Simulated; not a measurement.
# Single-point calculation of K3AlO2

System: K3AlO2 (P6/mmm, 6 atoms in the cell).
Method: DFT, PBE, plane waves, PAW, spin-polarised.

The structure was made by a generator, so it may or may not be a known phase. Figures and captions count atoms from 1; the log counts them from 0 in places.

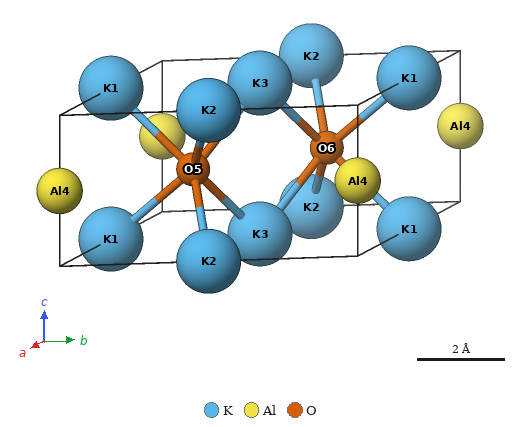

The structure (ball-and-stick view of the cell of the calculation, seen slightly off an axis; atoms are numbered from 1 in the order of the input). An atom can appear more than once, as a periodic image.

### The input
```yaml
crystal:
  lattice:
    - [6.9761285822, 0.0, 0.0]
    - [-3.4880642911, 6.0415045722, 0.0]
    - [0.0, 0.0, 3.5422011109]
  atoms:
    - { symbol: K, position: [0.5, 0.0, 0.0] }
    - { symbol: K, position: [0.0, 0.5, 0.0] }
    - { symbol: K, position: [0.5, 0.5, 0.0] }
    - { symbol: Al, position: [0.0, 0.0, 0.5], spin: -0.17 }
    - { symbol: O, position: [0.6666666667, 0.3333333333, 0.5], spin: 0.36 }
    - { symbol: O, position: [0.3333333333, 0.6666666667, 0.5], spin: 0.36 }
basis:
  ecutwfc: "550 eV"
kpoints:
  mp_grid: { grid: [6, 6, 10], shift: [0.5, 0.5, 0.5] }
hamiltonian:
  xc: pbe
scf:
  occupations: { method: gaussian, width: 0.1 }
output:
  forces: true
  eigenvalues: true
  stress: true
magnetization:
  spin_polarized: true
```

Run on 1 thread of AMD EPYC (Zen 3), 189 GiB of memory available, shared host.

Command:
```bash
dft run input.yaml --threads 1 --pin off --max-ram 2560MiB --backend cpu --events-out ev --progress --plain --runs-dir out
```

### The program's output
```
Warning: crystal.symmetry: narrowed to the stabiliser of the k-point mesh — unitary ops 24 → 8; excluded 16 operations that carry a point of the 6×6×10 mesh (shift [0.5, 0.5, 0.5]) off the mesh (the run samples exactly the mesh kpoints.mp_grid names, as under crystal.symmetry.detect: false, and its converged state has the mesh's symmetry, not the crystal's; ε∞, the Born charges and the force constants of a linear response (`dielectric:` by the response, `phonons.method: dfpt`) are averaged over those of the crystal's operations that the state keeps within a tolerance, where `mesh_tensors`, `unaveraged_element` or `gamma_mean_max_change_ev_ang2` stands beside them; a row that `dielectric.field_direction` solves alone is averaged likewise, with nothing beside; a Γ-centred mesh of equal divisions is mapped onto itself by every operation and keeps the whole group, as does a half-shifted one under kpoints.further_shifts: images)
Engine: dft, x86_64-unknown-linux-gnu
Pseudopotentials: kind: paw
Pseudopotential: K, paw, valence charge 9, recommended cutoff 420 eV (normal), K.paw
Pseudopotential: Al, paw, valence charge 3, recommended cutoff 420 eV (normal), Al.paw
Pseudopotential: O, paw, valence charge 6, recommended cutoff 420 eV (normal), O.paw
Functional definition: PBE
  parameter kappa = 0.804
  parameter beta = 0.06672455060314922
  exchange = pbe_x(kappa = kappa, mu = beta*pi^2/3)
  correlation = pbe_c(beta = beta)
Crystal: 6 atoms, lattice volume = 149.291 Å³
Basis set: ecut = 550 eV, 4351 PW (Γ), exchange–correlation on 108×108×60 points (8 copies of the dense FFT grid, shifted against one another)
Bands: 28, of which v1, the nominal top of the filled ones, is band 21 counted from 1 (20 counted from 0)
Symmetry: 8 space group operations
k-points: 60 of 360
Non-local potential: K, projectors of the file, l = 0: 3, l = 1: 2, l = 2: 2
Non-local potential: Al, projectors of the file, l = 0: 2, l = 1: 2, l = 2: 1
Non-local potential: O, projectors of the file, l = 0: 2, l = 1: 2, l = 2: 1
PAW form: soft (Blöchl's): semilocal exchange-correlation on the pseudo side does not see the compensation charge
PAW one-centre angular grid: K, 110 points (default); XC on 64 Gauss nodes
PAW one-centre angular grid: Al, 110 points (default); XC on 64 Gauss nodes
PAW one-centre angular grid: O, 110 points (default); XC on 64 Gauss nodes
Initial density: superposition of atomic densities (chi_scale 0.1, normalization cell, long waves kept (reshape's long-wave potential 0.07 eV rms))
Starting moments: Σ|m| = 0.89 μB on 3 of 6 sites
Initial wavefunctions: pseudopotential atomic-orbital guess
Functional: x = pbe(κ = 0.804, μ = 0.2195149727645171), c = pbe(β = 0.06672455060314922)
SCF iter   1: F=—  HF=-6286.156409 eV  |F-HF|=—  |Δ(HF+E_count)|=         —  Δρ=4.31e-2 (↑4.31e-2 ↓3.95e-2)  dr2=1.01e1  dr2_m=1.18e-2  M=0.397 μB ∫|m|=0.812 μB  β_m=0.30  ethr=3.10e-3  ⟨swp⟩=7.8  Hψ=17483  notcnv=0  defer=1
preconditioner: auto → Kerker (q_TF=auto, 2.208 Å⁻¹)  [metal: Δε(μ)=0.013 eV  Ē_g=12.940 eV  σ=0.100 eV  W_gap=0.08  n_scr=32 (ndim 8)  ℏωp=18.2 eV  f_vac=0.000  D(μ)=3.13/eV (n_scr^D=14)]
spin=Collinear: Kerker preconditioning applied to the charge; magnetization (m = ρ↑ − ρ↓) channel mixes plain (no charge-response kernel on spin).
SCF iter   2: F=—  HF=-6284.598392 eV  |F-HF|=—  |Δ(HF+E_count)|=    1.56e0  Δρ=1.84e-2 (↑1.42e-2 ↓1.84e-2)  dr2=5.39e0  dr2_m=8.37e-2  M=0.018 μB ∫|m|=0.391 μB  β_m=0.30  ethr=3.10e-3  ⟨swp⟩=2.8  Hψ=7384  notcnv=0  defer=187
SCF iter   3: F=—  HF=-6284.143482 eV  |F-HF|=—  |Δ(HF+E_count)|=   4.55e-1  Δρ=1.20e-2 (↑1.20e-2 ↓1.10e-2)  dr2=2.56e0  dr2_m=1.16e-2  M=0.236 μB ∫|m|=0.542 μB  β_m=0.30  ethr=3.10e-3  ⟨swp⟩=2.3  Hψ=4875  notcnv=0  defer=209
SCF iter   4: F=—  HF=-6283.407821 eV  |F-HF|=—  |Δ(HF+E_count)|=   7.36e-1  Δρ=6.22e-3 (↑6.04e-3 ↓6.22e-3)  dr2=3.74e-1  dr2_m=1.02e-2  M=0.397 μB ∫|m|=0.654 μB  β_m=0.30  ethr=3.10e-3  ⟨swp⟩=4.0  Hψ=7568  notcnv=0  defer=209
SCF iter   5: F=—  HF=-6283.342330 eV  |F-HF|=—  |Δ(HF+E_count)|=   6.55e-2  Δρ=5.05e-3 (↑4.86e-3 ↓5.05e-3)  dr2=8.31e-2  dr2_m=1.09e-2  M=0.412 μB ∫|m|=0.763 μB  β_m=1.00  ethr=8.89e-4  ⟨swp⟩=3.1  Hψ=5464  notcnv=0  defer=208
SCF iter   6: F=—  HF=-6283.343505 eV  |F-HF|=—  |Δ(HF+E_count)|=   1.18e-3  Δρ=1.84e-3 (↑1.72e-3 ↓1.84e-3)  dr2=1.05e-2  dr2_m=1.69e-3  M=0.424 μB ∫|m|=0.816 μB  β_m=1.00  ethr=1.98e-4  ⟨swp⟩=2.0  Hψ=5716  notcnv=0  defer=208
SCF iter   7: F=—  HF=-6283.348132 eV  |F-HF|=—  |Δ(HF+E_count)|=   4.63e-3  Δρ=2.61e-3 (↑1.11e-3 ↓2.61e-3)  dr2=2.06e-2  dr2_m=2.32e-3  M=0.459 μB ∫|m|=0.901 μB  β_m=1.00  ethr=2.50e-5  ⟨swp⟩=1.7  Hψ=3310  notcnv=0  defer=208
SCF iter   8: F=—  HF=-6283.366734 eV  |F-HF|=—  |Δ(HF+E_count)|=   1.86e-2  Δρ=4.85e-3 (↑1.92e-3 ↓4.85e-3)  dr2=1.67e-1  dr2_m=4.02e-3  M=0.401 μB ∫|m|=0.762 μB  β_m=0.30  ethr=2.50e-5  ⟨swp⟩=2.1  Hψ=5197  notcnv=0  defer=208
SCF iter   9: F=—  HF=-6283.353805 eV  |F-HF|=—  |Δ(HF+E_count)|=   1.29e-2  Δρ=5.95e-4 (↑5.95e-4 ↓5.90e-4)  dr2=8.65e-4  dr2_m=3.42e-5  M=0.427 μB ∫|m|=0.874 μB  β_m=1.00  ethr=2.50e-5  ⟨swp⟩=2.2  Hψ=6313  notcnv=0  defer=204
SCF iter  10: F=—  HF=-6283.354629 eV  |F-HF|=—  |Δ(HF+E_count)|=   8.24e-4  Δρ=4.88e-4 (↑4.88e-4 ↓3.80e-4)  dr2=1.28e-3  dr2_m=1.99e-5  M=0.421 μB ∫|m|=0.886 μB  β_m=1.00  ethr=2.06e-6  ⟨swp⟩=1.5  Hψ=3261  notcnv=0  defer=204
SCF iter  11: F=—  HF=-6283.355045 eV  |F-HF|=—  |Δ(HF+E_count)|=   4.16e-4  Δρ=6.60e-4 (↑2.20e-4 ↓6.60e-4)  dr2=5.96e-4  dr2_m=2.39e-4  M=0.428 μB ∫|m|=0.919 μB  β_m=1.00  ethr=2.06e-6  ⟨swp⟩=1.9  Hψ=4417  notcnv=0  defer=204
SCF iter  12: F=—  HF=-6283.355440 eV  |F-HF|=—  |Δ(HF+E_count)|=   3.95e-4  Δρ=8.05e-4 (↑1.94e-4 ↓8.05e-4)  dr2=2.66e-3  dr2_m=1.57e-4  M=0.429 μB ∫|m|=0.949 μB  β_m=1.00  ethr=1.42e-6  ⟨swp⟩=1.6  Hψ=3367  notcnv=0  defer=204
SCF iter  13: F=—  HF=-6283.355479 eV  |F-HF|=—  |Δ(HF+E_count)|=   3.94e-5  Δρ=3.80e-4 (↑2.40e-4 ↓3.80e-4)  dr2=1.10e-3  dr2_m=1.65e-5  M=0.423 μB ∫|m|=0.960 μB  β_m=1.00  ethr=1.42e-6  ⟨swp⟩=1.6  Hψ=3367  notcnv=0  defer=204
SCF iter  14: F=—  HF=-6283.355667 eV  |F-HF|=—  |Δ(HF+E_count)|=   1.88e-4  Δρ=4.28e-4 (↑2.44e-4 ↓4.28e-4)  dr2=1.36e-3  dr2_m=1.86e-5  M=0.421 μB ∫|m|=0.972 μB  β_m=1.00  ethr=1.42e-6  ⟨swp⟩=1.0  Hψ=3156  notcnv=0  defer=204
SCF iter  15: F=—  HF=-6283.355644 eV  |F-HF|=—  |Δ(HF+E_count)|=   2.35e-5  Δρ=1.43e-4 (↑1.43e-4 ↓8.55e-5)  dr2=1.19e-5  dr2_m=1.75e-5  M=0.416 μB ∫|m|=0.967 μB  β_m=0.30  ethr=1.42e-6  ⟨swp⟩=1.1  Hψ=3165  notcnv=0  defer=204
Mixer restart at iter 15: flushing history
spin-set hold released at iteration 15 (site moments' squared step at or under half its running peak, from the soft ceiling on): the magnetisation degrees of freedom join the quasi-Newton model from the next iteration; the mixer history was flushed
SCF iter  16: F=—  HF=-6283.355790 eV  |F-HF|=—  |Δ(HF+E_count)|=   1.46e-4  Δρ=9.70e-5 (↑9.70e-5 ↓9.53e-5)  dr2=2.49e-6  dr2_m=1.19e-5  M=0.415 μB ∫|m|=0.967 μB  β_m=0.64  ethr=2.83e-8  ⟨swp⟩=2.0  Hψ=4749  notcnv=0  defer=204
SCF iter  17: F=—  HF=-6283.355860 eV  |F-HF|=—  |Δ(HF+E_count)|=   7.05e-5  Δρ=1.49e-4 (↑5.54e-5 ↓1.49e-4)  dr2=1.09e-4  dr2_m=3.59e-6  M=0.416 μB ∫|m|=0.971 μB  β_m=0.42  ethr=5.92e-9  ⟨swp⟩=2.5  Hψ=5608  notcnv=0  defer=204  recentre
SCF iter  18: F=—  HF=-6283.355855 eV  |F-HF|=—  |Δ(HF+E_count)|=   5.12e-6  Δρ=3.78e-5 (↑3.20e-5 ↓3.78e-5)  dr2=1.97e-7  dr2_m=1.63e-6  M=0.416 μB ∫|m|=0.969 μB  β_m=0.77  ethr=5.92e-9  ⟨swp⟩=2.0  Hψ=5362  notcnv=0  defer=204
SCF iter  19: F=—  HF=-6283.355861 eV  |F-HF|=—  |Δ(HF+E_count)|=   5.77e-6  Δρ=1.61e-5 (↑9.81e-6 ↓1.61e-5)  dr2=1.89e-7  dr2_m=2.28e-7  M=0.416 μB ∫|m|=0.972 μB  β_m=0.89  ethr=2.38e-10  ⟨swp⟩=14.5  Hψ=20018  notcnv=0
SCF iter  20: F=—  HF=-6283.355862 eV  |F-HF|=—  |Δ(HF+E_count)|=   3.95e-7  Δρ=1.49e-5 (↑9.33e-7 ↓1.49e-5)  dr2=7.21e-7  dr2_m=8.07e-8  M=0.415 μB ∫|m|=0.973 μB  β_m=0.94  ethr=4.51e-10  ⟨swp⟩=2.0  Hψ=5370  notcnv=0
SCF iter  21: F=—  HF=-6283.355862 eV  |F-HF|=—  |Δ(HF+E_count)|=   4.85e-8  Δρ=7.14e-6 (↑3.50e-6 ↓7.14e-6)  dr2=3.50e-7  dr2_m=6.12e-9  M=0.415 μB ∫|m|=0.974 μB  β_m=0.85  ethr=4.51e-10  ⟨swp⟩=2.0  Hψ=4018  notcnv=0
SCF iter  22: F=-6283.355862 eV  HF=-6283.355862 eV  |F-HF|=1.40e-8  |Δ(HF+E_count)|=   1.96e-8  Δρ=1.51e-6 (↑6.21e-7 ↓1.51e-6)  dr2=1.68e-8  dr2_m=3.63e-10  M=0.415 μB ∫|m|=0.974 μB  ethr=2.38e-10  ⟨swp⟩=3.4  Hψ=10497  notcnv=0
SCF 1 converged in 22 iterations: F = -6283.355862 eV  dr2 = 1.68e-8
  greatest PAW one-centre occupation: 0.988 electrons in one spin orbital (limit 2), on the K atom at site 2 (counted from 0), in its partial waves of l = 0
```

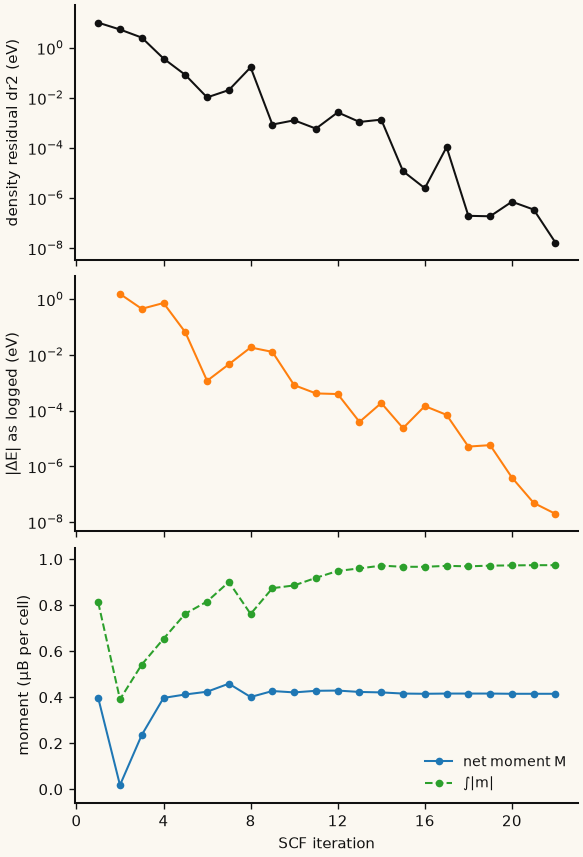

Convergence of the self-consistent field: density residual dr2, size of the energy change and magnetic moment against the SCF iteration. The residual falls unevenly and jumps up by a factor of two or more 4 times on the way down. The net moment starts and ends at 0.4 μB per cell.

```
SCF converged after 22 iterations
Magnetization: 0.4153 μB (21.2076 up, 20.7924 down)
Absolute magnetization: 0.9742 μB (∫|ρ↑−ρ↓|, with the PAW one-centre terms)
Spin contamination: 0.1128 ħ² per cell (⟨S²⟩ above its minimum at these occupations)
Per-site moments (μB) at R_I (Å): [(-0.0007593011936223218, 1.106263785461963), (-0.000759301193622209, 1.1062637854619628), (-0.0007537667995829373, 1.1062637854619635), (-0.1238900292562985, 1.46115795824625), (0.33257456192045454, 1.1062637854619628), (0.33257456192045454, 1.106263785461963)]
Free energy (F): -6283.355862 eV
Harris-Foulkes:  -6283.355862 eV  (|F-HF|=1.40e-8)
Internal energy: -6283.332510 eV  (E = F + TS)
E sigma→0 (E₀):  -6283.344186 eV
Entropy (-TS):   -0.023351 eV (-3.892 meV/atom)
Fermi energy:    3.441941 eV
--- Per-component energies (eV) ---
  E_band       = -325.573803
  E_kinetic    = 1126.021325
  E_local      = -3045.343275  (includes V_loc(G=0)·N_el)
  E_nonlocal   = 146.957340
  E_hartree    = 1156.913795
  E_xc         = -589.656618
  E_vxc        = -707.468490  (∫ρ·V_xc dr)
  E_paw        = -3127.099273  (= ΣΔE_a)
  E_vpaw       = -159.575875  (= ΣTr[D̂ρ^β])
  E_aug_tail   = 0.001194  (compensation charges beyond the density's cutoff)
  E_ewald      = -1951.126997
  E_smearing   = -0.023351  (= −TS)
  E_closure    = 0.000000  (closes the sum)
  Σ components = -6283.355862   (vs F -6283.355862, Δ=0.00e0)
--- Forces (eV/Å), atoms counted from 1 ---
  atom   1  K      0.00000000     0.00000000     0.00000000
  atom   2  K      0.00000000     0.00000000     0.00000000
  atom   3  K      0.00000000     0.00000000     0.00000000
  atom   4  Al    -0.00000000    -0.00000000     0.00000000
  atom   5  O     -0.00022977     0.00013266    -0.00000000
  atom   6  O      0.00022977    -0.00013266     0.00000000
  max |Σ_I F_I| component: 6.94e-18 eV/Å
--- Stress (GPa, compression-positive) ---
       -0.225248      -0.000714      -0.000000
       -0.000714      -0.226073       0.000000
       -0.000000       0.000000       0.072647
  P = ⅓ Tr σ = -0.1262 GPa (-1.262 kbar)
--- Band table (eV; the first three rows and the last of 120) ---
  k-point 0 ↑: bands = ["-25.3513", "-25.2690", "-25.2650", "-12.2117", "-11.8427", "-9.2081", "-9.1947", "-8.8687", "-8.5946", "-8.5135", "-8.5086", "-8.5028", "-8.4917", "-8.4687", "-1.6749", "2.2082", "2.2226", "2.6043", "2.7791", "2.7953", "2.9965", "4.0772", "4.2478", "8.0349", "8.1741", "8.3970", "8.5162", "9.7075"]
  k-point 1 ↑: bands = ["-25.3414", "-25.2609", "-25.2570", "-12.1450", "-11.8896", "-9.1925", "-9.1785", "-8.8599", "-8.6454", "-8.6080", "-8.5853", "-8.5349", "-8.4968", "-8.4735", "-1.4570", "2.3237", "2.3347", "2.6333", "2.6701", "2.7277", "2.8041", "4.2321", "4.3739", "6.5405", "8.3719", "8.5386", "8.6501", "10.1838"]
  k-point 2 ↑: bands = ["-25.3254", "-25.2477", "-25.2439", "-12.0287", "-11.9664", "-9.1665", "-9.1524", "-8.8455", "-8.8288", "-8.7325", "-8.6777", "-8.6028", "-8.4754", "-8.4502", "-1.0317", "2.3350", "2.4618", "2.5183", "2.6153", "2.6838", "2.7252", "4.5175", "4.6252", "4.9351", "8.7797", "8.8514", "8.8667", "10.1096"]
  k-point 59 ↓: bands = ["-25.2808", "-25.2479", "-25.2242", "-11.5700", "-11.4157", "-9.1363", "-9.0192", "-8.9585", "-8.9372", "-8.9099", "-8.7714", "-8.6981", "-8.5517", "-8.4597", "-0.0740", "2.3506", "2.6833", "2.8309", "2.9874", "3.0362", "3.0445", "3.1941", "5.0282", "5.2233", "7.2258", "7.7616", "9.5758", "9.6369"]
```

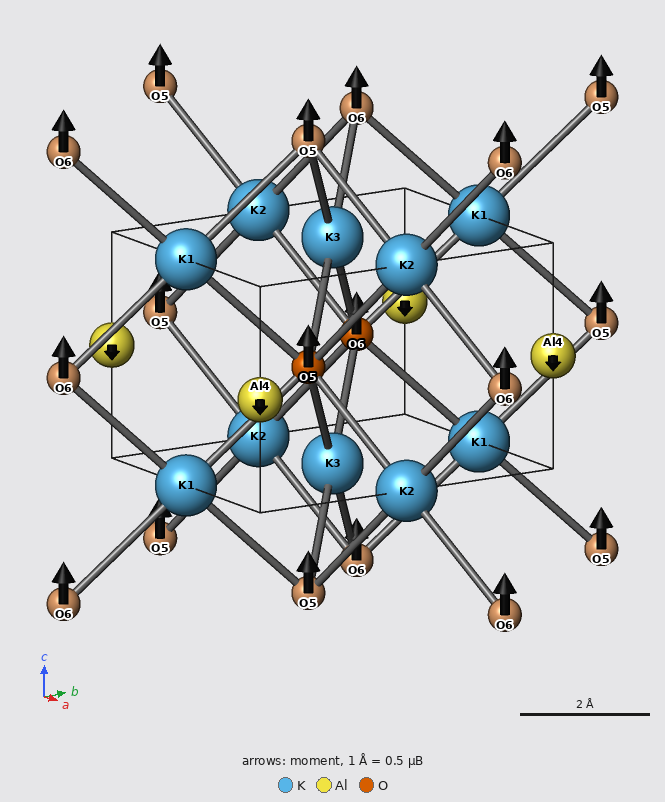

Magnetic moments of the sites as black arrows (ball-and-stick view of the cell of the calculation, seen slightly off an axis; neighbours outside the cell are drawn fainter; atoms are numbered from 1 in the order of the input); small moments hardly show. The run is collinear, so the axis drawn is arbitrary. Site moments: O5, O6 (0.33 μB); Al4 (−0.12 μB). They are counted near the atoms and needn't add up to the moment of the cell.

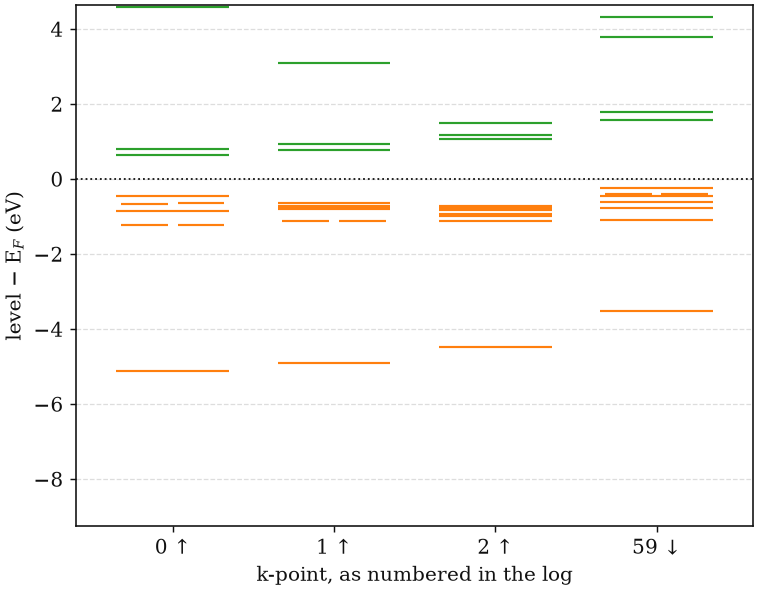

Kohn–Sham levels near the Fermi level (dotted) at the few k-points that the log prints; levels within 0.02 eV of each other stand side by side. The system is metallic on the full mesh.

### Summary

| quantity | value |
| --- | --- |
| outcome | converged |
| space group (tolerance 0.01 Å) | P6/mmm (191) |
| electrons treated | 42 |
| free energy | −6283.3559 eV |
| Fermi energy | 3.442 eV |
| gap on the k-point mesh | none (metallic) |
| net moment of the cell | 0.42 μB |
| integrated absolute moment | 0.97 μB |
| pressure | −0.13 GPa |
| largest force (length of the vector) | under 0.001 eV/Å |
| wall time | 2.7 min |
| peak memory | 0.83 GiB |

### Notes

Settings chosen away from the usual ones: kpoints.mp_grid.shift set to [0.5, 0.5, 0.5]; basis.ecutwfc set to 550 eV (from 420). Warnings of the run: the k-point mesh lowers the symmetry that the run can use.
